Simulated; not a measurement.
**The H-BN-H chair bilayer (AA) between two gates**

Aim: screening and gap of the neutral H-BN-H chair bilayer (AA) between oppositely charged gates.

Calculated with an electronic-structure code; plane-wave DFT, PBEsol-D3(BJ), built-in PAW, in the first sound run; inputs show where later runs differ.

## (1) The starting structure

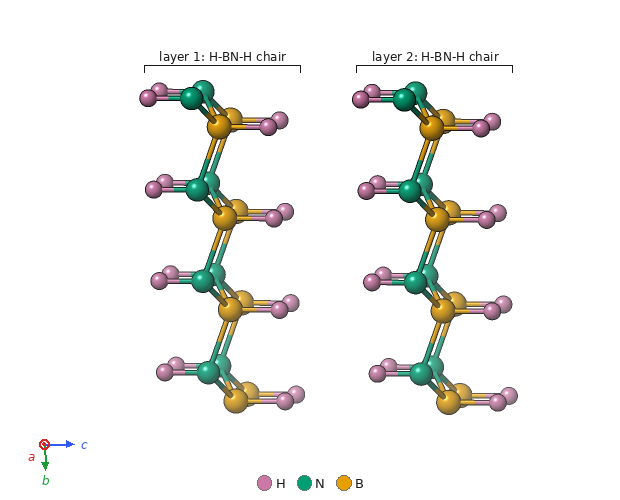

The cell as given, from the side, with the c axis across the page (hydrogen pink, nitrogen teal, boron orange). 2×4×1 cells are drawn.

The cell holds 8 atoms: 4 H, 2 N and 2 B. Its edges and angles: a = 2.557 Å, b = 2.557 Å, c = 25.673 Å, α = 90.0°, β = 90.0°, γ = 120.0°. Regions: layer 1: H-BN-H chair, 4 atoms (2 H, 1 N and 1 B); layer 2: H-BN-H chair, 4 atoms (2 H, 1 N and 1 B). Vacuum lies along c.

## (2) Relaxation

 

The starting cell is a guess, so the in-plane lattice and the atoms are relaxed first, with the slab cut off from its images along the normal. The program lengthens the vector along the normal by itself, so c and the volume that it reports differ from the typed ones.

Contents of input.yaml:

```yaml
crystal:
  lattice:
    - [2.5575, 0.0, 0.0]
    - [-1.27875, 2.2148599702, 0.0]
    - [0.0, 0.0, 25.6733333333]
  atoms:
    - { symbol: H, position: [0.6666666667, 0.3333333333, 0.3505582965] }
    - { symbol: "N", position: [0.6666666667, 0.3333333333, 0.3902882368] }
    - { symbol: B, position: [0.3333333333, 0.6666666667, 0.4104128798] }
    - { symbol: H, position: [0.3333333333, 0.6666666667, 0.4552064399] }
    - { symbol: H, position: [0.6666666667, 0.3333333333, 0.5447935601] }
    - { symbol: "N", position: [0.6666666667, 0.3333333333, 0.5845235004] }
    - { symbol: B, position: [0.3333333333, 0.6666666667, 0.6046481433] }
    - { symbol: H, position: [0.3333333333, 0.6666666667, 0.6494417035] }
  periodic: [true, true, false]
kpoints:
  mp_grid: { grid: [12, 12, 1] }
hamiltonian:
  xc: pbesol
  dispersion: d3bj
scf:
  occupations: { method: fermi_dirac, width: 0.05 }
  convergence: { dr2_threshold: 1.0e-09 }
relax:
  f_tol: 0.004
  max_steps: 90
  cell: {}
output:
  write_potential: true
  write_density: true
  volumetric_format: npy
```

Run with:

```
> dft run input.yaml --threads 2 --pin off --max-ram 3072MiB --backend cpu --events-out ev --progress --plain --runs-dir out
```

Numbers of over 12 decimals in the logs are rounded to 6 here.

Log:

```text
Warning: crystal.periodic: the lattice vector that does not repeat stood 0.000° off the slab's normal, 25.673 Å along it as the deck builds it. The run solves the slab on a vector along the normal, 39.147 Å long, with every atom where it was (on the deck's vector they left 18.00 Å outside them, and the widest stretch free of ions among them is 2.30 Å). A fractional position that the run reports is one of the run's ce [...]
Warning: relax.cell: scf.convergence.dr2_threshold = 1e-9 eV is looser than the 2.56125635816e-10 eV advised for a relaxation that steers and ends on the stress (1e-10 eV for each atom of the cell: 8, times the square of relax.cell.stress_2d_tol = 0.05 N/m over 17.7 Å (the atoms' height at the walk's start and 5 Å past either face), 2.829e-2 GPa, over a crystal's default 0.05). What an SCF threshold leaves in a stress goes as its square root, and in the free energy as the threshold itself, and one threshold admits the most on a small cell: [figures from the program's tests cut] Set scf.convergence.dr2_threshold to 2.56125635816e-10 eV or tighter. [rest of the remark cut]
crystal.periodic: the lattice vector that does not repeat stood 0.000° off the slab's normal, 25.673 Å along it as the deck builds it. The run solves the slab on a vector along the normal, 39.147 Å long, with every atom where it was (on the deck's vector they left 18.00 Å outside them, and the widest stretch free of ions among them is 2.30 Å). A fractional position that the run reports is one of the run's cell, which [...]
Engine: dft, aarch64-unknown-linux-gnu
Pseudopotentials: kind: paw
Pseudopotential: H, paw, valence charge 1, recommended cutoff 420 eV (normal), H.paw
Pseudopotential: N, paw, valence charge 5, recommended cutoff 420 eV (normal), N.paw
Pseudopotential: B, paw, valence charge 3, recommended cutoff 420 eV (normal), B.paw
Functional definition: PBEsol
  exchange = pbesol_x
  correlation = pbesol_c
Crystal: 8 atoms, lattice volume = 221.746 Å³
Basis set: ecut = 420 eV, 4421 PW (Γ), exchange–correlation on 36×36×540 points (8 copies of the dense FFT grid, shifted against one another)
Bands: 18, of which v1, the nominal top of the filled ones, is band 10 counted from 1 (9 counted from 0)
Symmetry: 6 space group operations
Space group: P3m1 (ITA 156), of the structure as read, at distance tolerance 6.1e-5 Å
k-points: 19 of 144 (time reversal used)
Non-local potential: H, projectors of the file, l = 0: 2, l = 1: 1
Non-local potential: N, projectors of the file, l = 0: 2, l = 1: 2, l = 2: 1
Non-local potential: B, projectors of the file, l = 0: 2, l = 1: 2, l = 2: 1
PAW form: soft (Blöchl's): semilocal exchange-correlation on the pseudo side does not see the compensation charge
PAW frozen core: N, regenerated for the run's functional, and the local potential with it (the file was generated under x = pbe(κ = 0.804, μ = 0.219515), c = pbe(β = 0.066725))
PAW frozen core: B, regenerated for the run's functional, and the local potential with it (the file was generated under x = pbe(κ = 0.804, μ = 0.219515), c = pbe(β = 0.066725))
PAW one-centre angular grid: H, 110 points (default); XC on 64 Gauss nodes
PAW one-centre angular grid: N, 110 points (default); XC on 64 Gauss nodes
PAW one-centre angular grid: B, 110 points (default); XC on 64 Gauss nodes
Initial density: superposition of atomic densities (neutral atoms: chi_scale 0, normalization atom), corrected by the library's trained network
Initial wavefunctions: pseudopotential atomic-orbital guess
Functional: x = pbesol(κ = 0.804, μ = 0.123457), c = pbesol(β = 0.046)
SCF iter   1: F=—  HF=-1129.857563 eV  |F-HF|=—  |Δ(HF+E_count)|=         —  Δρ=6.40e-3  dr2=1.99e-1  ethr=1.77e-3  ⟨swp⟩=10.5  Hψ=3009  notcnv=0  defer=23
preconditioner: auto → Resta (q_TF=auto, 1.827 Å⁻¹)  ε∞=1.6  [insulator: Δε(μ)=0.948 eV  Ē_g=14.630 eV  σ=0.050 eV  W_gap=1.00  n_scr=22 (ndim 8)  ℏωp=11.2 eV  f_vac=0.722  D(μ)=0.00/eV (n_scr^D=0)  ε∞_Penn≈1.6  vacuum switching on, ρ_ref=1.6e-2 e/Å³]
SCF iter   2: F=—  HF=-1129.854598 eV  |F-HF|=—  |Δ(HF+E_count)|=   2.97e-3  Δρ=5.44e-3  dr2=1.52e0  ethr=9.93e-4  ⟨swp⟩=3.9  Hψ=773  notcnv=0  defer=41  recentre
preconditioner: auto → LDOS  [insulator: Δε(μ)=0.174 eV  Ē_g=13.984 eV  σ=0.050 eV  W_gap=0.64  n_scr=22 (ndim 8)  ℏωp=11.2 eV  f_vac=0.731  D(μ)=0.69/eV (n_scr^D=8)  ε∞_Penn≈1.6  β→1.0]
SCF iter   3: F=—  HF=-1129.832967 eV  |F-HF|=—  |Δ(HF+E_count)|=   2.16e-2  Δρ=3.89e-3  dr2=1.33e-1  ethr=9.93e-4  ⟨swp⟩=3.2  Hψ=650  notcnv=0  defer=40
SCF iter   4: F=—  HF=-1129.807834 eV  |F-HF|=—  |Δ(HF+E_count)|=   2.51e-2  Δρ=1.15e-3  dr2=5.88e-2  ethr=6.64e-4  ⟨swp⟩=3.3  Hψ=669  notcnv=0  defer=51
SCF iter   5: F=—  HF=-1129.803318 eV  |F-HF|=—  |Δ(HF+E_count)|=   4.52e-3  Δρ=2.31e-4  dr2=5.03e-4  ethr=2.94e-4  ⟨swp⟩=2.7  Hψ=449  notcnv=0  defer=51
SCF iter   6: F=—  HF=-1129.803658 eV  |F-HF|=—  |Δ(HF+E_count)|=   3.40e-4  Δρ=2.55e-4  dr2=1.15e-3  ethr=2.51e-6  ⟨swp⟩=3.5  Hψ=935  notcnv=0  defer=48
SCF iter   7: F=—  HF=-1129.803620 eV  |F-HF|=—  |Δ(HF+E_count)|=   3.83e-5  Δρ=1.23e-4  dr2=8.25e-4  ethr=2.51e-6  ⟨swp⟩=2.1  Hψ=460  notcnv=0  defer=48
SCF iter   8: F=—  HF=-1129.803630 eV  |F-HF|=—  |Δ(HF+E_count)|=   1.05e-5  Δρ=8.78e-5  dr2=2.21e-5  ethr=2.51e-6  ⟨swp⟩=2.7  Hψ=499  notcnv=0  defer=48
SCF iter   9: F=—  HF=-1129.803663 eV  |F-HF|=—  |Δ(HF+E_count)|=   3.31e-5  Δρ=5.68e-5  dr2=4.70e-5  ethr=1.10e-7  ⟨swp⟩=3.3  Hψ=661  notcnv=0  defer=48
SCF iter  10: F=—  HF=-1129.803668 eV  |F-HF|=—  |Δ(HF+E_count)|=   4.99e-6  Δρ=2.92e-5  dr2=4.91e-5  ethr=1.10e-7  ⟨swp⟩=2.4  Hψ=430  notcnv=0  defer=48
SCF iter  11: F=—  HF=-1129.803671 eV  |F-HF|=—  |Δ(HF+E_count)|=   3.02e-6  Δρ=1.49e-5  dr2=1.55e-5  ethr=1.10e-7  ⟨swp⟩=1.3  Hψ=305  notcnv=0  defer=48
SCF iter  12: F=—  HF=-1129.803669 eV  |F-HF|=—  |Δ(HF+E_count)|=   2.31e-6  Δρ=5.71e-6  dr2=3.24e-7  ethr=7.74e-8  ⟨swp⟩=1.3  Hψ=301  notcnv=0  defer=48
SCF iter  13: F=—  HF=-1129.803647 eV  |F-HF|=—  |Δ(HF+E_count)|=   2.17e-5  Δρ=1.75e-6  dr2=1.59e-8  ethr=1.62e-9  ⟨swp⟩=2.9  Hψ=518  notcnv=0  defer=49
SCF iter  14: F=—  HF=-1129.803647 eV  |F-HF|=—  |Δ(HF+E_count)|=   2.31e-8  Δρ=4.73e-7  dr2=8.46e-9  ethr=7.97e-11  ⟨swp⟩=2.9  Hψ=525  notcnv=0  defer=49
SCF iter  15: F=—  HF=-1129.803647 eV  |F-HF|=—  |Δ(HF+E_count)|=   4.46e-9  Δρ=3.14e-7  dr2=4.49e-9  ethr=4.23e-11  ⟨swp⟩=2.5  Hψ=434  notcnv=0  defer=49
SCF iter  16: F=-1129.803647 eV  HF=-1129.803647 eV  |F-HF|=1.57e-10  |Δ(HF+E_count)|=  7.76e-10  Δρ=1.30e-7  dr2=4.09e-10  ethr=5.00e-12  ⟨swp⟩=8.6  Hψ=2004  notcnv=0
[...]
SCF 3 converged in 16 iterations: F = -1129.917226 eV  dr2 = 2.22e-10
  greatest PAW one-centre occupation: 0.791 electrons in one spin orbital (limit 2), on the N atom at site 5 (counted from 0), in its partial waves of l = 0
relax step   3: F+E_penalty+E_count = -1129.91722589 eV  Δ(F+E_penalty+E_count) = -1.569e-2 eV  max|allowed force component| = 4.977e-2 eV/Å  Δτ_max = 0.1951 Å  P = -0.269 N/m  Ω = 222.888 Å³  energy of the carried Pulay correction = -1.150e-3 eV  fix = [c, alpha, beta]  reactions: c -0.000 N/m  (16 SCF iters, accepted)
[...]
relax step   4: F+E_penalty+E_count = -1129.91903083 eV  Δ(F+E_penalty+E_count) = -1.805e-3 eV  max|allowed force component| = 3.014e-2 eV/Å  Δτ_max = 0.0748 Å  P = -0.143 N/m  Ω = 222.792 Å³  energy of the carried Pulay correction = -1.054e-3 eV  fix = [c, alpha, beta]  reactions: c -0.000 N/m  (11 SCF iters, accepted)
[...]
relax step   5: F+E_penalty+E_count = -1129.91939732 eV  Δ(F+E_penalty+E_count) = -3.665e-4 eV  max|allowed force component| = 1.016e-2 eV/Å  Δτ_max = 0.0173 Å  P = -0.066 N/m  Ω = 222.699 Å³  energy of the carried Pulay correction = -9.609e-4 eV  fix = [c, alpha, beta]  reactions: c -0.000 N/m  (11 SCF iters, accepted)
[...]
relax step   6: F+E_penalty+E_count = -1129.91944659 eV  Δ(F+E_penalty+E_count) = -4.927e-5 eV  max|allowed force component| = 2.530e-3 eV/Å  Δτ_max = 0.0039 Å  P = -0.024 N/m  Ω = 222.662 Å³  energy of the carried Pulay correction = -9.236e-4 eV  fix = [c, alpha, beta]  reactions: c -0.000 N/m  (9 SCF iters, accepted)
Initial wavefunctions: pseudopotential atomic-orbital guess (no wavefunctions were taken with the density)
iter 1 solved again at ethr=5.17e-7 eV; its pass at ethr=3.10e-3 eV (dr2=1.03e-4 eV) is discarded
SCF iter   1: F=—  HF=-1129.920061 eV  |F-HF|=—  |Δ(HF+E_count)|=         —  Δρ=3.65e-5  dr2=2.30e-5  ethr=5.17e-7  ⟨swp⟩=4.7  Hψ=4656  notcnv=0
preconditioner: auto → LDOS  [insulator: Δε(μ)=0.140 eV  Ē_g=14.247 eV  σ=0.050 eV  W_gap=0.60  n_scr=22 (ndim 8)  ℏωp=11.1 eV  f_vac=0.746  D(μ)=0.44/eV (n_scr^D=6)  ε∞_Penn≈1.6  β→1.0]
SCF iter   2: F=—  HF=-1129.920458 eV  |F-HF|=—  |Δ(HF+E_count)|=   3.96e-4  Δρ=1.72e-5  dr2=1.29e-5  ethr=1.15e-7  ⟨swp⟩=2.4  Hψ=495  notcnv=0
SCF iter   3: F=—  HF=-1129.920440 eV  |F-HF|=—  |Δ(HF+E_count)|=   1.77e-5  Δρ=7.28e-6  dr2=2.21e-6  ethr=6.44e-8  ⟨swp⟩=1.5  Hψ=360  notcnv=0
SCF iter   4: F=—  HF=-1129.920431 eV  |F-HF|=—  |Δ(HF+E_count)|=   9.30e-6  Δρ=4.41e-6  dr2=9.40e-7  ethr=1.11e-8  ⟨swp⟩=1.8  Hψ=387  notcnv=0
SCF iter   5: F=—  HF=-1129.920433 eV  |F-HF|=—  |Δ(HF+E_count)|=   1.91e-6  Δρ=2.01e-6  dr2=2.53e-7  ethr=4.70e-9  ⟨swp⟩=1.6  Hψ=369  notcnv=0
SCF iter   6: F=—  HF=-1129.920434 eV  |F-HF|=—  |Δ(HF+E_count)|=   1.86e-6  Δρ=1.49e-6  dr2=9.94e-8  ethr=1.26e-9  ⟨swp⟩=1.9  Hψ=381  notcnv=0
SCF iter   7: F=—  HF=-1129.920434 eV  |F-HF|=—  |Δ(HF+E_count)|=   1.38e-7  Δρ=1.05e-6  dr2=6.54e-8  ethr=4.97e-10  ⟨swp⟩=1.4  Hψ=364  notcnv=0
SCF iter   8: F=—  HF=-1129.920435 eV  |F-HF|=—  |Δ(HF+E_count)|=   2.18e-7  Δρ=5.35e-7  dr2=1.59e-8  ethr=3.27e-10  ⟨swp⟩=1.3  Hψ=348  notcnv=0
SCF iter   9: F=-1129.920435 eV  HF=-1129.920435 eV  |F-HF|=5.16e-9  |Δ(HF+E_count)|=   2.61e-7  Δρ=4.89e-8  dr2=1.61e-11  ethr=5.00e-12  ⟨swp⟩=14.0  Hψ=2857  notcnv=0
SCF 7 converged in 9 iterations: F = -1129.920435 eV  dr2 = 1.61e-11
relax step   7: F+E_penalty+E_count = -1129.92043478 eV  Δ(F+E_penalty+E_count) = -9.882e-4 eV  max|allowed force component| = 2.212e-3 eV/Å  Δτ_max = 0.0000 Å  P = -0.002 N/m  Ω = 222.662 Å³  fix = [c, alpha, beta]  reactions: c -0.000 N/m  stress off target by 1.69e-3 N/m on what of the cell is left free  SCF on the basis re-selected at this cell (its energy is not comparable with the rows above)  (9 SCF iters)
basis re-selected at this cell: Δ(F+E_penalty+E_count) = -9.882e-4 eV, ΔP = +0.023 N/m vs the last step (what re-selecting the basis moved, of the pressure what is left beyond the Pulay correction that the steps carried, after the strain that the cell walked since its last selection, with what the two solves' SCF thresholds leave and, on support functions, any second-order correction that the steps lacked; it is no m [...]
WARN: The output density's exchange-correlation potential varies sharply where the density is thin. Do not read a vacuum level from v_tot or v_xc, or from such a field of the output density. On a cell that repeats whose density bears no net charge and no dipole along the vacuum's axis use v_es (v_loc + v_h of the components); under efield.dipole_correction with no amplitude use v_es + v_field, which holds any externa [...]
SCF converged after 9 iterations
Free energy (F): -1129.920435 eV
Harris-Foulkes:  -1129.920435 eV  (|F-HF|=5.16e-9)
Internal energy: -1129.916506 eV  (E = F + TS)
E sigma→0 (E₀):  -1129.918471 eV
Entropy (-TS):   -0.003928 eV (-0.491 meV/atom)
Fermi energy:    -5.005335 eV
--- Per-component energies (eV) ---
  E_band       = -257.678879
  E_kinetic    = 422.219854
  E_local      = -45915.059725  (includes V_loc(G=0)·N_el)
  E_nonlocal   = 120.891616
  E_hartree    = 22718.595606
  E_xc         = -219.074613
  E_vxc        = -275.113147  (∫ρ·V_xc dr)
  E_paw        = -399.223701  (= ΣΔE_a)
  E_vpaw       = -47.804214  (= ΣTr[D̂ρ^β])
  E_aug_tail   = -0.004959  (compensation charges beyond the density's cutoff)
  E_ewald      = 22142.053472
  E_disp       = -0.399674  (pairwise vdW)
  E_core_change = 0.085620  (= ΣΔE_core)
  E_smearing   = -0.003928  (= −TS)
  E_closure    = -0.000000  (closes the sum)
  Σ components = -1129.920435   (vs F -1129.920435, Δ=0.00e0)
--- Forces (eV/Å), atoms counted from 1 ---
  atom   1  H      0.00000000     0.00000000    -0.00026684
  atom   2  N      0.00000000     0.00000000     0.00186949
  atom   3  B      0.00000000     0.00000000    -0.00122958
  atom   4  H      0.00000000    -0.00000000    -0.00056968
  atom   5  H     -0.00000000     0.00000000     0.00005420
  atom   6  N      0.00000000     0.00000000     0.00221237
  atom   7  B      0.00000000     0.00000000    -0.00165891
  atom   8  H      0.00000000    -0.00000000    -0.00040849
  max |Σ_I F_I| component: 2.56e-6 eV/Å
--- 2D stress c σ (N/m, compression-positive) ---
       -0.001688      -0.000000      -0.000000
        0.000000      -0.001688      -0.000000
       -0.000000      -0.000000      -0.000000
  P = ½ c Tr σ = -0.0017 N/m
--- Band table (eV; the first three rows and the last of 19) ---
  k-point 0: bands = [... 6 lower, -8.3804, -6.5276, -5.0888, -4.9442, -4.9442, -3.4795, -2.6119, -1.3732, ... 4 higher]
  k-point 1: bands = [... 6 lower, -8.5989, -6.4388, -5.5749, -5.1609, -4.9252, -3.2805, -2.4119, -1.1732, ... 4 higher]
  k-point 2: bands = [... 6 lower, -9.1377, -7.1297, -6.1652, -5.6960, -4.4395, -2.6842, -1.8114, -0.5732, ... 4 higher]
  k-point 18: bands = [... 6 lower, -11.0967, -10.0795, -8.8885, -5.2651, 0.2207, 1.2730, 2.6516, 3.3845, ... 4 higher]
  the weakly bound empty levels are not read free of the cell's end (no_gap_told)
--- Relaxed structure (6 steps of the walk, 6 accepted, 1 SCFs on fresh bases) ---
  F+E_penalty+E_count = -1129.92043478 eV   max|allowed force component| = 2.212e-3 eV/Å   (the final SCF, on the basis selected at the relaxed cell)
  cell:  # Å, volume = 222.6624 Å³
    - [2.562777, 3.905410460322351e-19, 0]
    - [-1.281388, 2.219430, 0]
    - [0, 0, 39.146667]
  atoms:
    - { symbol: H, position: [0.666667, 0.333333, 0.236413] }
    - { symbol: N, position: [0.666667, 0.333333, 0.262936] }
    - { symbol: B, position: [0.333333, 0.666667, 0.275962] }
    - { symbol: H, position: [0.333333, 0.666667, 0.306879] }
    - { symbol: H, position: [0.666667, 0.333333, 0.349422] }
    - { symbol: N, position: [0.666667, 0.333333, 0.375907] }
    - { symbol: B, position: [0.333333, 0.666667, 0.389186] }
    - { symbol: H, position: [0.333333, 0.666667, 0.419951] }
```

Elapsed: 65 s, on 2 threads of Arm Neoverse N1, shared host; peak memory 0.43 GiB; 1.9 min of CPU time.

Step by step:

```csv
step,energy less that of the first step (eV),largest force component (eV/Å),volume (Å³)
1,0.0000,1.4985,221.75
2,-0.0979,0.5528,222.17
3,-0.1136,0.0498,222.89
4,-0.1154,0.0301,222.79
5,-0.1157,0.0102,222.70
6,-0.1158,0.0025,222.66
7*,-0.1168,0.0022,222.66
```

Relaxation steps marked * repeat the geometry before them on a plane-wave basis chosen anew for their cell, so energy and pressure can jump there.

The run keeps the 6 symmetry operations that it works with, so distortions that break them were not tested.

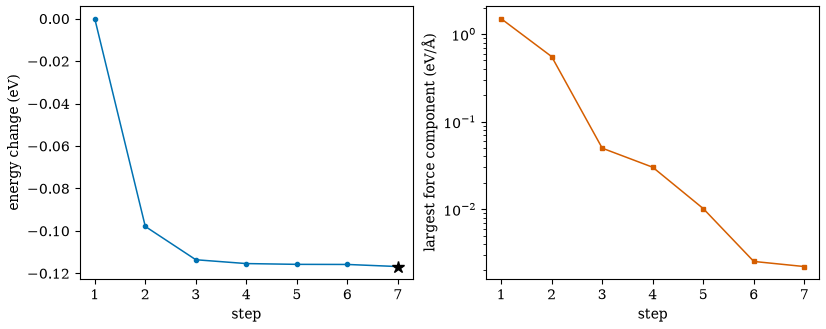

Energy and largest force along the relaxation. Stars mark steps on a basis chosen anew.

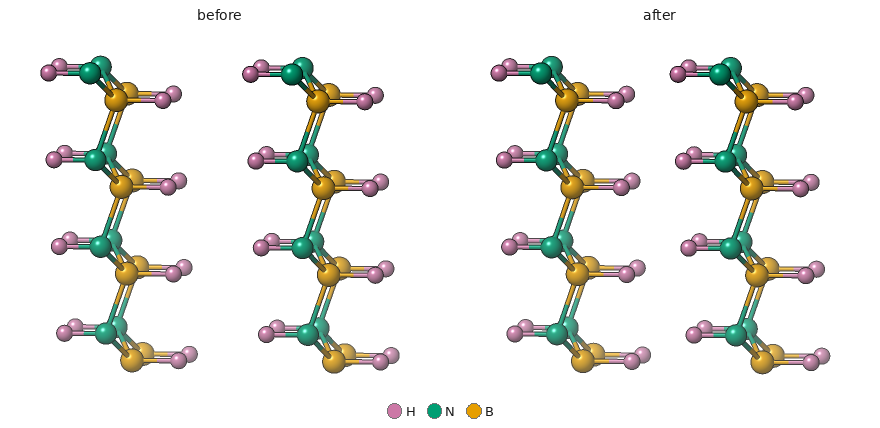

The structure before and after the relaxation, drawn at the same scale.

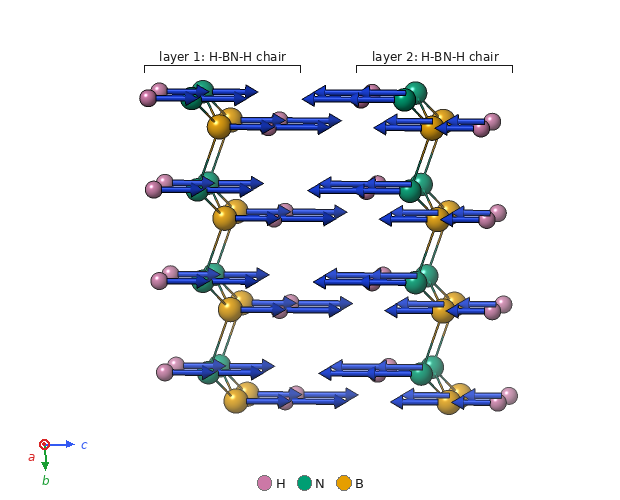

Displacements in the relaxation, exaggerated, measured against the changing cell; the longest in the cell stands for 0.33 Å. 2×4×1 cells are drawn.

```csv
cell as run,before,after,change
a (Å),2.557,2.563,+0.2 %
b (Å),2.557,2.563,+0.2 %
```

The atoms that moved most (Å, along periodic axes as changes of fractional coordinates times the final cell, across vacuum about the mean position):

```csv
atom,dx,dy,dz,length
H4,0.000,0.000,0.327,0.327
H5,0.000,0.000,-0.308,0.308
N6,0.000,0.000,-0.291,0.291
B7,0.000,0.000,-0.288,0.288
N2,0.000,0.000,0.273,0.273
B3,0.000,0.000,0.266,0.266
H1,0.000,0.000,0.255,0.255
H8,0.000,0.000,-0.234,0.234
```

Numbers from this step:

```
energy at zero smearing : -1129.9185 eV
```

The lattice constant a goes from 2.557 to 2.563 Å.

[end of part 1 of 3]

[Logs are printed without paths, hosts, clocks, repeated set-up lines and the standing remarks that a program may print on its own settings, such as how far it seeks lower states.]

[Hosts, paths, dates, database ids (printed as entryN), source tags and the programs' standing remarks are cut or masked in the printed files.]

[Maps of the electrostatic potential energy from the program leave out the sawtooth potential of an applied field or a dipole correction, so their vacuum need not be flat; planar profiles and work functions include it.]
